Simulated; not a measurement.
## Al$_{32}$N$_{31}$O: single-point calculation (part 1 of 2)

- system: Al$_{32}$N$_{31}$O (defect cell, 64 atoms in the cell)
- method: DFT, HSE06, PAW, plane waves (unnamed code)

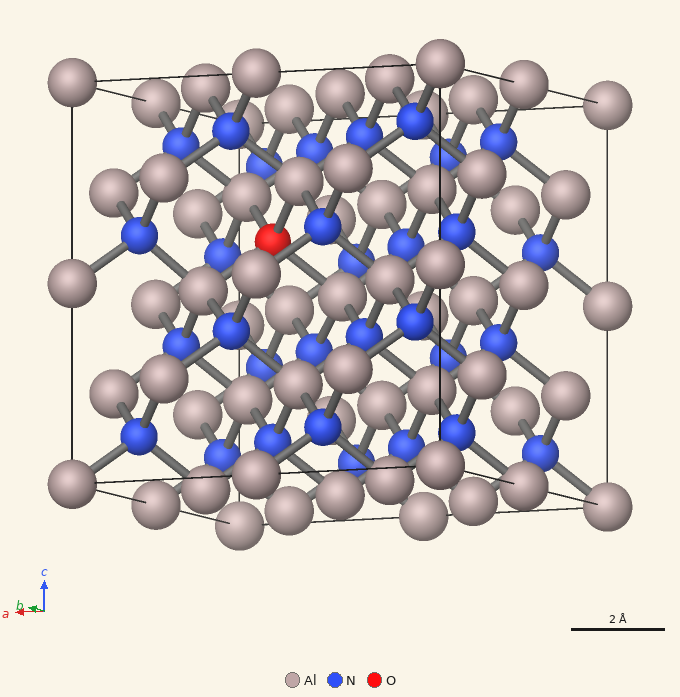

Figure 1. The structure as given in the input (ball-and-stick view of the cell of the calculation, seen at an oblique angle).

## Input file
```yaml
crystal:
  lattice:
    - [8.755444, 0.000000, 0.000000]
    - [0.000000, 8.755444, 0.000000]
    - [0.000000, 0.000000, 8.755444]
  atoms:
    - { symbol: Al, position: [0.999195, 0.999549, 0.999723] }
    - { symbol: Al, position: [0.999346, 0.999700, 0.499477] }
    - { symbol: Al, position: [0.999319, 0.499303, 0.999766] }
    - { symbol: Al, position: [0.999885, 0.499374, 0.499606] }
    - { symbol: Al, position: [0.498989, 0.999669, 0.999758] }
    - { symbol: Al, position: [0.499075, 0.000207, 0.499559] }
    - { symbol: Al, position: [0.499058, 0.499335, 0.000380] }
    - { symbol: Al, position: [0.494733, 0.495076, 0.495128], spin: 0.2 }
    - { symbol: Al, position: [0.250070, 0.250448, 0.999517] }
    - { symbol: Al, position: [0.249930, 0.250297, 0.499289] }
    - { symbol: Al, position: [0.250023, 0.750756, 0.999647] }
    - { symbol: Al, position: [0.249435, 0.750507, 0.499375] }
    - { symbol: Al, position: [0.750446, 0.250413, 0.999638] }
    - { symbol: Al, position: [0.750222, 0.249757, 0.499385] }
    - { symbol: Al, position: [0.750233, 0.750574, 0.000280] }
    - { symbol: Al, position: [0.754769, 0.755099, 0.494929], spin: 0.2 }
    - { symbol: Al, position: [0.250067, 0.999451, 0.250536] }
    - { symbol: Al, position: [0.250034, 0.999492, 0.750820] }
    - { symbol: Al, position: [0.249873, 0.499090, 0.250394] }
    - { symbol: Al, position: [0.249502, 0.499245, 0.750625] }
    - { symbol: Al, position: [0.750382, 0.999463, 0.250479] }
    - { symbol: Al, position: [0.750279, 0.000126, 0.750689] }
    - { symbol: Al, position: [0.750231, 0.499238, 0.249931] }
    - { symbol: Al, position: [0.754709, 0.494856, 0.755285], spin: 0.2 }
    - { symbol: Al, position: [0.999031, 0.250429, 0.250583] }
    - { symbol: Al, position: [0.999117, 0.250417, 0.750901] }
    - { symbol: Al, position: [0.999187, 0.750734, 0.250467] }
    - { symbol: Al, position: [0.999762, 0.750581, 0.750708] }
    - { symbol: Al, position: [0.498794, 0.250219, 0.250342] }
    - { symbol: Al, position: [0.498957, 0.249789, 0.750641] }
    - { symbol: Al, position: [0.498953, 0.750505, 0.249915] }
    - { symbol: Al, position: [0.494387, 0.755183, 0.755333], spin: 0.2 }
    - { symbol: N, position: [0.124754, 0.125136, 0.125259] }
    - { symbol: N, position: [0.124757, 0.125179, 0.625310] }
    - { symbol: N, position: [0.124779, 0.625149, 0.125280] }
    - { symbol: N, position: [0.124806, 0.625093, 0.625258] }
    - { symbol: N, position: [0.624826, 0.125117, 0.125234] }
    - { symbol: N, position: [0.624786, 0.125076, 0.625254] }
    - { symbol: N, position: [0.624801, 0.625073, 0.125271] }
    - { symbol: N, position: [0.374905, 0.375251, 0.125297] }
    - { symbol: N, position: [0.375868, 0.376149, 0.625654] }
    - { symbol: N, position: [0.375028, 0.874975, 0.125238] }
    - { symbol: N, position: [0.375753, 0.874126, 0.624608] }
    - { symbol: N, position: [0.874665, 0.375361, 0.125207] }
    - { symbol: N, position: [0.873773, 0.376108, 0.624634] }
    - { symbol: N, position: [0.874649, 0.874968, 0.125295] }
    - { symbol: N, position: [0.873834, 0.874174, 0.625845] }
    - { symbol: N, position: [0.374934, 0.125113, 0.375470] }
    - { symbol: N, position: [0.374979, 0.125056, 0.875086] }
    - { symbol: N, position: [0.375764, 0.625526, 0.376252] }
    - { symbol: N, position: [0.375763, 0.624439, 0.874341] }
    - { symbol: N, position: [0.874606, 0.125027, 0.375454] }
    - { symbol: N, position: [0.874647, 0.125163, 0.875125] }
    - { symbol: N, position: [0.873885, 0.624437, 0.376249] }
    - { symbol: N, position: [0.873867, 0.625764, 0.874322] }
    - { symbol: N, position: [0.124773, 0.375275, 0.375478] }
    - { symbol: N, position: [0.124741, 0.375375, 0.875086] }
    - { symbol: N, position: [0.124722, 0.875004, 0.375467] }
    - { symbol: N, position: [0.124791, 0.874993, 0.875113] }
    - { symbol: N, position: [0.625186, 0.376067, 0.376212] }
    - { symbol: N, position: [0.624134, 0.376065, 0.874362] }
    - { symbol: N, position: [0.624122, 0.874140, 0.376247] }
    - { symbol: N, position: [0.625452, 0.874174, 0.874319] }
    - { symbol: O, position: [0.624815, 0.625003, 0.625198], spin: 0.2 }
  symmetry: { detect: false }
kpoints:
  mp_grid: { grid: [1, 1, 1], shift: [0.25, 0.25, 0.25] }
hamiltonian:
  xc: hse06
magnetization:
  spin_polarized: true
scf:
  occupations: { method: fermi_dirac, width: 0.01 }
output:
  forces: true
  eigenvalues: true
  populations: true
  eigenstates: { kpoints: [[0.25, 0.25, 0.25]], e_range: [-6.0, 6.0], localisation: true }
  write_density: true
  write_potential: true
  elf: true
  volumetric_format: npy
```

Machine: 8 threads of Intel Xeon @ 2.50GHz, 18 GiB of memory available, shared host.

Run as:
```bash
dft run in.yaml --threads 8 --pin off --max-ram 17100MiB --runs-dir r --events-out ev --progress --plain
```

## Log
```
Pseudopotentials: kind: paw
Functional definition: HSE06
  parameter a = 0.25
  parameter omega = 0.11/bohr
  exchange = pbe_x - a*pbe_x_sr(omega) + a*exact_x_sr(omega)
  correlation = pbe_c
Crystal: 64 atoms, lattice volume = 671.173 Å³
Basis set: ecut = 420 eV, 13205 PW (Γ), exchange–correlation on 120×120×120 points (8 copies of the dense FFT grid, shifted against one another)
Bands: 193, of which v1, the nominal top of the filled ones, is band 129 counted from 1 (128 counted from 0)
Symmetry: 1 space group operations
k-points: 1
Non-local potential: Al, projectors of the file, l = 0: 2, l = 1: 2, l = 2: 1
Non-local potential: N, projectors of the file, l = 0: 2, l = 1: 2, l = 2: 1
Non-local potential: O, projectors of the file, l = 0: 2, l = 1: 2, l = 2: 1
PAW form: soft (Blöchl's): semilocal exchange-correlation on the pseudo side does not see the compensation charge
PAW frozen core: Al, regenerated for the run's functional, and the local potential with it (the file was generated under x = pbe(κ = 0.804, μ = 0.2195149727645171), c = pbe(β = 0.06672455060314922))
PAW frozen core: N, regenerated for the run's functional, and the local potential with it (the file was generated under x = pbe(κ = 0.804, μ = 0.2195149727645171), c = pbe(β = 0.06672455060314922))
PAW frozen core: O, regenerated for the run's functional, and the local potential with it (the file was generated under x = pbe(κ = 0.804, μ = 0.2195149727645171), c = pbe(β = 0.06672455060314922))
PAW one-centre angular grid: Al, 110 points (default); XC on 64 Gauss nodes
PAW one-centre angular grid: N, 110 points (default); XC on 64 Gauss nodes
PAW one-centre angular grid: O, 110 points (default); XC on 96 Gauss nodes
Initial density: superposition of atomic densities (chi_scale 0.1, normalization cell, long waves kept (reshape's long-wave potential 0.22 eV rms))
Starting moments: Σ|m| = 1 μB on 5 of 64 sites
Initial wavefunctions: pseudopotential atomic-orbital guess
Functional: x = pbe(κ = 0.804, μ = 0.2195149727645171), c = pbe(β = 0.06672455060314922), warm-up for x = pbe(κ = 0.804, μ = 0.2195149727645171) + 0.25 (exact − pbe) at short range (hse, ω = 0.20786987370883472 Å⁻¹), c = pbe(β = 0.06672455060314922); HSE06 as pw.x's `hse` composes it (authors' and Libxc's form: `xc: wpbeh`)
iter 1 solved again at ethr=6.38e-2 eV; its pass at ethr=1.00e-1 eV (dr2=1.64e2 eV) is discarded
SCF iter   1: F=—  HF=-29803.290866 eV  |F-HF|=—  |Δ(HF+E_count)|=         —  Δρ=7.01e-2 (↑7.01e-2 ↓6.95e-2)  dr2=1.64e2  dr2_m=4.73e-2  M=0.582 μB ∫|m|=0.609 μB  β_m=0.30  ethr=6.38e-2  ⟨swp⟩=2.0  Hψ=2236  notcnv=0
preconditioner: auto → none  [insulator: Δε(μ)=0.027 eV  Ē_g=14.343 eV  σ=0.010 eV  W_gap=0.58  n_scr=146 (ndim 8)  ℏωp=23.0 eV  f_vac=0.000  D(μ)=33.04/eV (n_scr^D=304)]
iter 2 solved again at ethr=5.38e-3 eV; its pass at ethr=6.38e-2 eV (dr2=1.38e1 eV) is discarded
SCF iter   2: F=—  HF=-29758.253123 eV  |F-HF|=—  |Δ(HF+E_count)|=    4.50e1  Δρ=2.27e-2 (↑2.18e-2 ↓2.27e-2)  dr2=1.16e1  dr2_m=2.36e-2  M=0.938 μB ∫|m|=0.969 μB  β_m=0.30  ethr=5.38e-3  ⟨swp⟩=8.0  Hψ=2011  notcnv=0  defer=5
eigensolver tolerance schedule: the retry pair's looser diagonalisation over-reported the residual by 0.19 of it (diagonalisation noise at 0.21 of the residual, at the tolerance the schedule requests for it); recorded, not acted on — ethr = c·dr2/N_el stays at c = 1.0e-1
SCF iter   3: F=—  HF=-29756.208042 eV  |F-HF|=—  |Δ(HF+E_count)|=    2.05e0  Δρ=1.50e-2 (↑1.49e-2 ↓1.50e-2)  dr2=2.87e0  dr2_m=1.37e-2  M=0.992 μB ∫|m|=1.032 μB  β_m=0.30  ethr=4.51e-3  ⟨swp⟩=2.5  Hψ=774  notcnv=0
SCF iter   4: F=—  HF=-29755.941023 eV  |F-HF|=—  |Δ(HF+E_count)|=   2.67e-1  Δρ=5.20e-3 (↑4.98e-3 ↓5.20e-3)  dr2=3.00e-1  dr2_m=7.19e-3  M=0.999 μB ∫|m|=1.050 μB  β_m=0.30  ethr=1.12e-3  ⟨swp⟩=4.0  Hψ=789  notcnv=0  defer=2
SCF iter   5: F=—  HF=-29755.984973 eV  |F-HF|=—  |Δ(HF+E_count)|=   4.40e-2  Δρ=1.68e-3 (↑1.68e-3 ↓1.39e-3)  dr2=3.54e-2  dr2_m=4.48e-3  M=1.000 μB ∫|m|=1.072 μB  β_m=0.30  ethr=1.17e-4  ⟨swp⟩=7.5  Hψ=1252  notcnv=0  defer=2
SCF iter   6: F=—  HF=-29755.983428 eV  |F-HF|=—  |Δ(HF+E_count)|=   1.55e-3  Δρ=7.72e-4 (↑7.70e-4 ↓7.72e-4)  dr2=1.63e-3  dr2_m=2.62e-3  M=1.000 μB ∫|m|=1.089 μB  β_m=0.30  ethr=1.38e-5  ⟨swp⟩=6.5  Hψ=1045  notcnv=0  defer=2
Mixer restart at iter 6: flushing history
spin-set hold released at iteration 6 (site moments contracting): the magnetisation degrees of freedom join the quasi-Newton model from the next iteration; the mixer history was flushed
SCF iter   7: F=—  HF=-29755.987698 eV  |F-HF|=—  |Δ(HF+E_count)|=   4.27e-3  Δρ=5.86e-4 (↑5.86e-4 ↓5.61e-4)  dr2=6.69e-4  dr2_m=1.54e-3  M=1.000 μB ∫|m|=1.103 μB  β_m=0.65  ethr=6.36e-7  ⟨swp⟩=5.5  Hψ=992  notcnv=0  defer=2
SCF iter   8: F=—  HF=-29755.993998 eV  |F-HF|=—  |Δ(HF+E_count)|=   6.30e-3  Δρ=1.71e-4 (↑1.43e-4 ↓1.71e-4)  dr2=5.46e-4  dr2_m=7.19e-5  M=1.000 μB ∫|m|=1.154 μB  β_m=0.57  ethr=2.60e-7  ⟨swp⟩=7.0  Hψ=1294  notcnv=0  defer=3
SCF iter   9: F=—  HF=-29755.994112 eV  |F-HF|=—  |Δ(HF+E_count)|=   1.15e-4  Δρ=7.79e-5 (↑7.79e-5 ↓7.24e-5)  dr2=1.20e-4  dr2_m=2.48e-5  M=1.000 μB ∫|m|=1.162 μB  β_m=0.54  ethr=2.12e-7  ⟨swp⟩=5.0  Hψ=852  notcnv=0  defer=2
SCF iter  10: F=-29755.994158 eV  HF=-29755.994154 eV  |F-HF|=4.63e-6  |Δ(HF+E_count)|=   4.14e-5  Δρ=3.57e-5 (↑3.29e-5 ↓3.57e-5)  dr2=7.50e-6  dr2_m=5.75e-6  M=1.000 μB ∫|m|=1.168 μB  ethr=4.66e-8  ⟨swp⟩=4.0  Hψ=826  notcnv=0
SCF 1 stopped early in 10 iterations: F = -29755.994158 eV  dr2 = 7.50e-6
  greatest PAW one-centre occupation: 0.862 electrons in one spin orbital (limit 2), on the O atom at site 63 (counted from 0), in its partial waves of l = 0
Initial density: handed on by an earlier stage of this run
Starting moments: Σ|m| = 1 μB on 5 of 64 sites; this step starts from the density that it was given
Initial wavefunctions: those handed on with the density
Functional: x = pbe(κ = 0.804, μ = 0.2195149727645171) + 0.25 (exact − pbe) at short range (hse, ω = 0.20786987370883472 Å⁻¹), c = pbe(β = 0.06672455060314922); HSE06 as pw.x's `hse` composes it (authors' and Libxc's form: `xc: wpbeh`)
Exchange kernel: α = 0.2500, screened, ω = 0.2079 Å⁻¹, Wigner–Seitz truncation, v(0) = 833.9805 eV·Å³, q-mesh 1×1×1, nearest image of the exchange supercell L = 8.76 Å, pair-density grid 45×45×45, without the augmentation charges, whose exchange is taken in its separable form (sized by the pseudopotential files, 60×60×60 at the most)
Frozen-core exchange: fock
SCF iter   1: F=—  HF=-29770.209512 eV  |F-HF|=—  |Δ(HF+E_count)|=         —  Δρ=3.20e-3 (↑3.20e-3 ↓3.16e-3)  dr2=1.36e-1  dr2_m=4.79e-5  M=1.000 μB ∫|m|=1.195 μB  β_m=0.30  ethr=2.92e-8  ⟨swp⟩=17.5  Hψ=3108  notcnv=0
preconditioner: auto → none  [insulator: Δε(μ)=0.577 eV  Ē_g=15.115 eV  σ=0.010 eV  W_gap=1.00  n_scr=146 (ndim 8)  ℏωp=22.9 eV  f_vac=0.000  D(μ)=0.00/eV (n_scr^D=0)]
SCF iter   2: F=—  HF=-29770.268261 eV  |F-HF|=—  |Δ(HF+E_count)|=   5.87e-2  Δρ=2.41e-3 (↑2.41e-3 ↓2.39e-3)  dr2=7.54e-2  dr2_m=3.29e-5  M=1.000 μB ∫|m|=1.202 μB  β_m=0.57  ethr=2.92e-8  ⟨swp⟩=7.0  Hψ=1805  notcnv=0  defer=4
SCF iter   3: F=—  HF=-29770.233771 eV  |F-HF|=—  |Δ(HF+E_count)|=   3.45e-2  Δρ=2.96e-4 (↑2.96e-4 ↓2.57e-4)  dr2=2.49e-3  dr2_m=5.45e-6  M=1.000 μB ∫|m|=1.216 μB  β_m=0.58  ethr=2.92e-8  ⟨swp⟩=5.5  Hψ=1740  notcnv=0  defer=2
SCF iter   4: F=—  HF=-29770.233536 eV  |F-HF|=—  |Δ(HF+E_count)|=   2.35e-4  Δρ=6.58e-5 (↑5.65e-5 ↓6.58e-5)  dr2=1.48e-4  dr2_m=1.97e-6  M=1.000 μB ∫|m|=1.218 μB  β_m=0.55  ethr=2.92e-8  ⟨swp⟩=6.0  Hψ=1355  notcnv=0
SCF iter   5: F=-29770.233481 eV  HF=-29770.233504 eV  |F-HF|=2.36e-5  |Δ(HF+E_count)|=   3.15e-5  Δρ=3.60e-5 (↑2.43e-5 ↓3.60e-5)  dr2=3.04e-5  dr2_m=9.39e-7  M=1.000 μB ∫|m|=1.219 μB  ethr=2.92e-8  ⟨swp⟩=5.0  Hψ=830  notcnv=0
SCF 2 stopped early in 5 iterations: F = -29770.233481 eV  dr2 = 3.04e-5
  Residual-converged pass: ⟨swp⟩=3.0  Hψ=900  notcnv=0  max |occ|·‖R‖ = 5.5e-6 eV (tolerance 6.7e-6 eV)  dr2=3.13e-5  dr2_m=9.44e-7  dr2_onsite=1.68e-6  max |Δocc| = 3.1e-19
  greatest PAW one-centre occupation: 0.865 electrons in one spin orbital (limit 2), on the O atom at site 63 (counted from 0), in its partial waves of l = 0
hybrid outer 1: dexx = +9.322e-2 eV, tail = 1.14e-4 eV
SCF iter   1: F=—  HF=-29770.233140 eV  |F-HF|=—  |Δ(HF+E_count)|=         —  Δρ=2.04e-5 (↑1.52e-5 ↓2.04e-5)  dr2=2.71e-6  dr2_m=6.48e-7  M=1.000 μB ∫|m|=1.220 μB  β_m=0.30  ethr=2.21e-7  ⟨swp⟩=8.5  Hψ=929  notcnv=0
preconditioner: auto → none  [insulator: Δε(μ)=0.593 eV  Ē_g=15.120 eV  σ=0.010 eV  W_gap=1.00  n_scr=146 (ndim 8)  ℏωp=22.9 eV  f_vac=0.000  D(μ)=0.00/eV (n_scr^D=0)]
SCF iter   2: F=—  HF=-29770.233142 eV  |F-HF|=—  |Δ(HF+E_count)|=   2.90e-6  Δρ=1.38e-5 (↑1.38e-5 ↓1.28e-5)  dr2=1.60e-6  dr2_m=4.16e-7  M=1.000 μB ∫|m|=1.220 μB  β_m=0.43  ethr=9.93e-10  ⟨swp⟩=6.0  Hψ=1040  notcnv=0  defer=2
SCF iter   3: F=—  HF=-29770.233143 eV  |F-HF|=—  |Δ(HF+E_count)|=   4.68e-7  Δρ=8.22e-6 (↑8.22e-6 ↓7.82e-6)  dr2=4.10e-7  dr2_m=1.83e-7  M=1.000 μB ∫|m|=1.220 μB  β_m=0.62  ethr=6.11e-10  ⟨swp⟩=3.0  Hψ=681  notcnv=0  defer=10
SCF iter   4: F=—  HF=-29770.233143 eV  |F-HF|=—  |Δ(HF+E_count)|=   4.33e-7  Δρ=4.47e-6 (↑2.33e-6 ↓4.47e-6)  dr2=2.43e-7  dr2_m=1.84e-8  M=1.000 μB ∫|m|=1.221 μB  β_m=0.55  ethr=1.58e-10  ⟨swp⟩=6.0  Hψ=960  notcnv=0  defer=7
SCF iter   5: F=—  HF=-29770.233143 eV  |F-HF|=—  |Δ(HF+E_count)|=   4.90e-8  Δρ=2.34e-6 (↑1.19e-6 ↓2.34e-6)  dr2=8.92e-8  dr2_m=6.21e-9  M=1.000 μB ∫|m|=1.221 μB  β_m=0.76  ethr=9.05e-11  ⟨swp⟩=5.5  Hψ=747  notcnv=0  defer=8
SCF iter   6: F=—  HF=-29770.233143 eV  |F-HF|=—  |Δ(HF+E_count)|=   2.17e-8  Δρ=7.14e-7 (↑7.14e-7 ↓3.74e-7)  dr2=6.27e-9  dr2_m=5.54e-10  M=1.000 μB ∫|m|=1.221 μB  β_m=0.76  ethr=3.40e-11  ⟨swp⟩=5.5  Hψ=948  notcnv=0  defer=7
SCF iter   7: F=—  HF=-29770.233143 eV  |F-HF|=—  |Δ(HF+E_count)|=   1.14e-9  Δρ=3.03e-7 (↑3.03e-7 ↓2.42e-7)  dr2=1.69e-9  dr2_m=1.45e-10  M=1.000 μB ∫|m|=1.221 μB  β_m=0.71  ethr=2.38e-12  ⟨swp⟩=6.5  Hψ=885  notcnv=0  defer=4
SCF iter   8: F=-29770.233143 eV  HF=-29770.233143 eV  |F-HF|=3.35e-10  |Δ(HF+E_count)|=  3.09e-10  Δρ=1.17e-7 (↑1.06e-7 ↓1.17e-7)  dr2=3.76e-10  dr2_m=1.14e-11  M=1.000 μB ∫|m|=1.222 μB  ethr=1.42e-12 (applied; sched 1.00e-12)  ⟨swp⟩=3.0  Hψ=673  notcnv=0
SCF 3 converged in 8 iterations: F = -29770.233143 eV  dr2 = 3.76e-10
  Residual-converged pass: ⟨swp⟩=3.0  Hψ=727  notcnv=0  max |occ|·‖R‖ = 2.5e-7 eV (tolerance 2.7e-7 eV)  dr2=4.03e-10  dr2_m=1.44e-11  dr2_onsite=1.74e-11  max |Δocc| = 2.1e-22
```
